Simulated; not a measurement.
# Neighbours in GeBr₂, shell by shell

GeBr₂, trigonal, space group P3̄m1 (No. 164); a = 3.921 Å and c = 6.110 Å. Cell and atoms were relaxed with LDA.

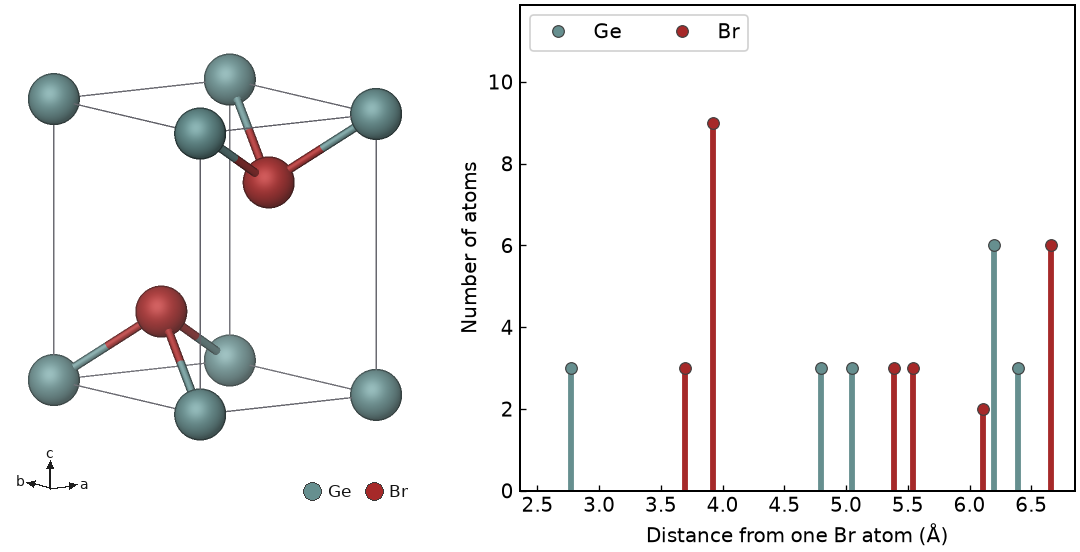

Counting outward from one Br, the atoms come in shells: 3 Ge at 2.77 Å, 3 Br at 3.69 Å, 9 Br at 3.92 Å and 3 Ge at 4.80 Å. A pair distribution function has its peaks at these distances, each broadened by the atoms' motion. The nearest other Br atoms lie 3.69 Å away, 1.33 times as far as the first shell.

| distance (Å) | element | atoms |
| --- | --- | --- |
| 2.770 | Ge | 3 |
| 3.692 | Br | 3 |
| 3.919 | Br | 9 |
| 4.801 | Ge | 3 |
| 5.049 | Ge | 3 |
| 5.386 | Br | 3 |
| 5.540 | Br | 3 |
| 6.110 | Br | 2 |
| 6.198 | Ge | 6 |
| 6.393 | Ge | 3 |
| 6.662 | Br | 6 |

This arrangement was built for the calculation; it isn't taken from a measured crystal.

The run (cell relaxation, LDA, GeBr2, 3 atoms, k-mesh 9×9×6, cutoff 420 eV) took 13 s on 2 threads of Arm Neoverse V2, shared host.
